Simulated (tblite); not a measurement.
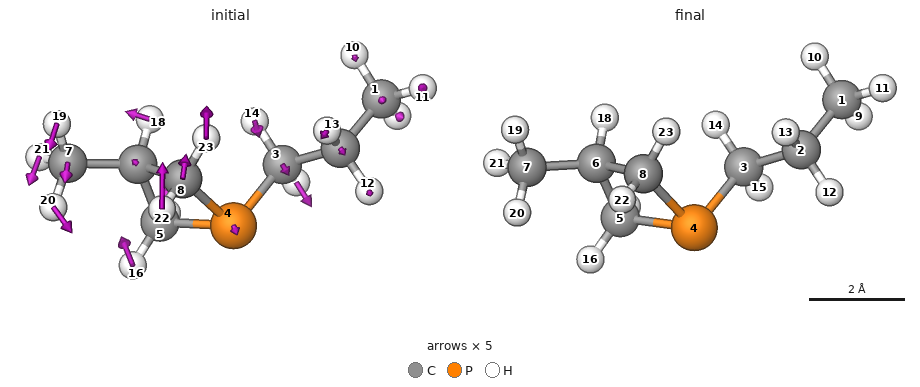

The structure of C₇H₁₅P before (left) and after (right) a relaxation, at one scale. The purple arrows give the displacements, magnified 5 times.

Style: ball-and-stick. Shown from a free direction.

All numbers below come from GFN2-xTB geometry optimisation, gas phase in tblite 0.8.0. 

**Describe what moved and what it gained.**

The largest move after the best rigid fit is that of an H atom, 0.20 Å. Largest moves by element: H 0.20 Å, C 0.12 Å, P 0.05 Å. Among the contacts that change: C–P 1.820 → 1.878 Å, C–C 1.566 → 1.539 Å, C–P 1.847 → 1.866 Å, C–H 1.108 → 1.092 Å. Bond angles that change, for instance: C–P–C 102.7° → 98.2°, C–P–C 102.4° → 98.8°, C–C–H 114.9° → 111.9°. Over 63 geometry steps the energy falls by 4.36 kcal/mol. The run took 0.49 s on 1 thread of Arm Neoverse V1, with other jobs on the host.
